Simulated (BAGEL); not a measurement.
# One shape, several levels: [NH3]+ (SMILES [NH3+])

We compute a comparison of 6 runs (UHF/STO-3G, UHF/3-21G, UHF/cc-pVTZ, NEVPT2(7,7)/6-31G*, CASPT2(7,7)/cc-pVTZ, FCI/3-21G) of [NH3]+. 

Program for the calculation: BAGEL 1.2.2.

2 further runs of the same task are left out: 2 set aside as unsound or not needed.

## 1. Starting point

[NH3]+ has 4 atoms, charge +1, and is taken as a doublet. SMILES: `[NH3+]`. The N1–H4 distance was set to 1.336 Å, away from the relaxed value.

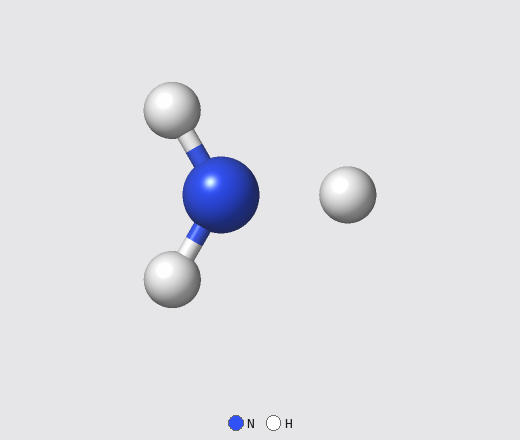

The structure, seen from a chosen angle (nitrogen blue, hydrogen white).

## 2. A single-point energy at UHF/STO-3G (density fitting with qzvpp-jkfit) (run 1)

Contents of calc.json:

```json
{ "bagel" : [

{
  "title" : "molecule",
  "basis" : "sto-3g",
  "df_basis" : "qzvpp-jkfit",
  "angstrom" : true,
  "geometry" : [
    { "atom" : "N", "xyz" : [      -0.145212,      -0.144798,       0.230332 ] },
    { "atom" : "H", "xyz" : [       0.365348,      -0.382728,       1.089962 ] },
    { "atom" : "H", "xyz" : [      -1.140812,      -0.383498,       0.140852 ] },
    { "atom" : "H", "xyz" : [       0.484620,       0.479080,      -0.769160 ] }
  ]
},

{ "title" : "uhf", "charge" : 1, "nopen" : 1 },

{ "title" : "print", "file" : "orbitals.molden", "orbitals" : true }

]}
```

Run with:

```bash
$ BAGEL_NUM_THREADS=1 BAGEL calc.json > calc.out
```

What it wrote:

```text
* using 1 threads per process

  ===============================================================
  ===============================================================

  *** Geometry ***

  { "atom" : "N", "xyz" : [     -0.274411,     -0.273629,      0.435264 ] },
  { "atom" : "H", "xyz" : [      0.690408,     -0.723251,      2.059730 ] },
  { "atom" : "H", "xyz" : [     -2.155822,     -0.724706,      0.266172 ] },
  { "atom" : "H", "xyz" : [      0.915799,      0.905330,     -1.453502 ] },

  Number of auxiliary basis functions:      131

  Since a DF basis is specified, we compute 2- and 3-index integrals:
    o Being stored without compression. Storage requirement is 0.000 GB

  Number of basis functions:        8
  Number of electrons      :       10

    * METHOD: MOLECULE                             0.01

  *** Open-shell HF ***

  === Nuclear Repulsion ===
    10.7940646165

      * DIIS with orbital gradients will be used.

  === UHF iteration (sto-3g) ===
      0        -55.13659943          0.06281231           0.00
      1        -55.15697939          0.01082451           0.00
      2        -55.15856852          0.00193294           0.00
      3        -55.15908512          0.00052548           0.00
      4        -55.15953177          0.00008564           0.00
      5        -55.15971748          0.00006232           0.00
      6        -55.15986309          0.00008824           0.00
      7        -55.15989029          0.00001381           0.00
      8        -55.15989166          0.00001546           0.00
      9        -55.15989225          0.00000230           0.00
     10        -55.15989225          0.00000025           0.00
     11        -55.15989226          0.00000003           0.00
     12        -55.15989226          0.00000001           0.00
    * SCF iteration converged.

    * S^2 (UHF) is 0.7816

    * Permanent dipole moment:
           (   -0.125371,    -0.125823,     0.198786) a.u.

    * METHOD: UHF                                  0.02

    * METHOD: PRINT                                0.00

  ===============================================================
```

It took 0.36 s on 1 thread of Intel Xeon 6975P-C (Granite Rapids), shared host; peak memory 0.078 GiB.

## 3. The energy at UHF/3-21G (density fitting with qzvpp-jkfit) (run 2)

Contents of input.json:

```json
{ "bagel" : [

{
  "title" : "molecule",
  "basis" : "3-21g",
  "df_basis" : "qzvpp-jkfit",
  "angstrom" : true,
  "geometry" : [
    { "atom" : "N", "xyz" : [      -0.145212,      -0.144798,       0.230332 ] },
    { "atom" : "H", "xyz" : [       0.365348,      -0.382728,       1.089962 ] },
    { "atom" : "H", "xyz" : [      -1.140812,      -0.383498,       0.140852 ] },
    { "atom" : "H", "xyz" : [       0.484620,       0.479080,      -0.769160 ] }
  ]
},

{
  "title" : "uhf",
  "charge" : 1,
  "nopen" : 1
},

{
  "title" : "print",
  "file" : "orbitals.molden",
  "orbitals" : true
}

]}
```

Run with:

```bash
$ BAGEL_NUM_THREADS=1 BAGEL input.json > input.out
```

What it wrote:

```text
* using 1 threads per process

  ===============================================================
  ===============================================================

  *** Geometry ***

  { "atom" : "N", "xyz" : [     -0.274411,     -0.273629,      0.435264 ] },
  { "atom" : "H", "xyz" : [      0.690408,     -0.723251,      2.059730 ] },
  { "atom" : "H", "xyz" : [     -2.155822,     -0.724706,      0.266172 ] },
  { "atom" : "H", "xyz" : [      0.915799,      0.905330,     -1.453502 ] },

  Number of auxiliary basis functions:      131

  Since a DF basis is specified, we compute 2- and 3-index integrals:
    o Being stored without compression. Storage requirement is 0.000 GB

  Number of basis functions:       15
  Number of electrons      :       10

    * METHOD: MOLECULE                             0.01

  *** Open-shell HF ***

  === Nuclear Repulsion ===
    10.7940646165

      * DIIS with orbital gradients will be used.

  === UHF iteration (3-21g) ===
      0        -55.51012781          0.04116380           0.00
      1        -55.52931110          0.01258038           0.00
      2        -55.53104375          0.00278706           0.00
      3        -55.53157700          0.00154803           0.00
      4        -55.53187708          0.00026601           0.00
      5        -55.53209041          0.00007491           0.00
      6        -55.53219259          0.00003537           0.00
      7        -55.53222016          0.00001933           0.00
      8        -55.53222975          0.00000517           0.00
      9        -55.53223027          0.00000138           0.00
     10        -55.53223031          0.00000018           0.00
     11        -55.53223031          0.00000007           0.00
     12        -55.53223031          0.00000002           0.00
     13        -55.53223031          0.00000001           0.00
    * SCF iteration converged.

    * S^2 (UHF) is 0.7755

    * Permanent dipole moment:
           (   -0.122087,    -0.122955,     0.193534) a.u.

    * METHOD: UHF                                  0.02

    * METHOD: PRINT                                0.00

  ===============================================================
```

Run time: 0.32 s. Hardware: 1 thread of Intel Xeon 6975P-C (Granite Rapids), shared host; peak memory 0.078 GiB.

Runs 3 to 5 aren't shown in full; the table further down has their settings and results.

## 4. The energy at FCI/3-21G (density fitting with qzvpp-jkfit) (run 6)

Contents of calc.json:

```json
{ "bagel": [

{
  "title": "molecule",
  "basis": "3-21g",
  "df_basis": "qzvpp-jkfit",
  "angstrom": "true",
  "geometry": [
    { "atom": "N", "xyz": [   -0.145212,   -0.144798,    0.230332 ] },
    { "atom": "H", "xyz": [    0.365348,   -0.382728,    1.089962 ] },
    { "atom": "H", "xyz": [   -1.140812,   -0.383498,    0.140852 ] },
    { "atom": "H", "xyz": [    0.484620,    0.479080,   -0.769160 ] }
  ]
},
{
  "title": "hf",
  "charge": 2
},
{
  "title": "fci",
  "nstate": 1,
  "charge": 1,
  "ncore": 1,
  "nspin": 1
}

]}
```

Run with:

```bash
$ BAGEL_NUM_THREADS=1 BAGEL calc.json > calc.out
```

What it wrote:

```text
* using 1 threads per process

  ===============================================================
  ===============================================================

  *** Geometry ***

  { "atom" : "N", "xyz" : [     -0.274411,     -0.273629,      0.435264 ] },
  { "atom" : "H", "xyz" : [      0.690408,     -0.723251,      2.059730 ] },
  { "atom" : "H", "xyz" : [     -2.155822,     -0.724706,      0.266172 ] },
  { "atom" : "H", "xyz" : [      0.915799,      0.905330,     -1.453502 ] },

  Number of auxiliary basis functions:      131

  Since a DF basis is specified, we compute 2- and 3-index integrals:
    o Being stored without compression. Storage requirement is 0.000 GB

  Number of basis functions:       15
  Number of electrons      :       10

[... 15 lines left out ...]
    * SCF iteration converged.
[... 1 line left out ...]
    * Permanent dipole moment:
[... 22 lines left out ...]
 Space is made up of 4 determinants.
  o forming links

     guess   0:   closed 111...........       open ...1..........

  === FCI iteration ===

      0  0       -55.45535929     1.12e-03      0.33
      1  0       -55.61293269     5.10e-04      0.32
      2  0       -55.64157652     1.72e-04      0.32
[... 12 lines of this table left out ...]
     15  0 *     -55.64486782     6.96e-11      0.27

     * ci vector, state   0, <S^2> = 0.7500
       222a..........    -0.9315719814
       22aab.........    -0.1561337300
       2a2a..b.......    -0.1119707947
       22baa.........     0.1073976288
       22aa.b........     0.0942180863
       2b2a..a.......     0.0835150134
       22.a2.........    -0.0779529335
       22ba.a........    -0.0720923261
       a22ab.........     0.0710932213
       a22a.b........     0.0573836521
       222.......a...     0.0523602755

    * METHOD: FCI                                  5.60

  ===============================================================
```

It took 6 s on 1 thread of Intel Xeon 6975P-C (Granite Rapids), shared host; peak memory 0.26 GiB.

## 5. Overview of the runs

| run | level | iteration cap | active rule | energy (Eh) | wall time |
| --- | --- | --- | --- | --- | --- |
| 1 | UHF/STO-3G (density fitting with qzvpp-jkfit) | – | – | -55.159892 | 0.36 s |
| 2 | UHF/3-21G (density fitting with qzvpp-jkfit) | – | – | -55.532230 | 0.32 s |
| 3 | UHF/cc-pVTZ (density fitting with qzvpp-jkfit) | – | – | -55.853817 | 0.5 s |
| 4 | NEVPT2(7,7)/6-31G* (density fitting with qzvpp-jkfit, spherical functions) | 200 | valence | -55.968413 | 1.4 s |
| 5 | CASPT2(7,7)/cc-pVTZ (density fitting with qzvpp-jkfit) | 200 | valence | -56.051417 | 1.4 s |
| 6 | FCI/3-21G (density fitting with qzvpp-jkfit) | – | – | -55.644868 | 6 s |

## 6. Outcome

```
           quantity         value
run 6: total energy  -55.64487 Eh
```

**Reading.** Against full CI in this basis: UHF +112.6 mEh. In run 1 the basis is minimal, so the values are rough. All runs together took 9.9 s, the longest 6 s.
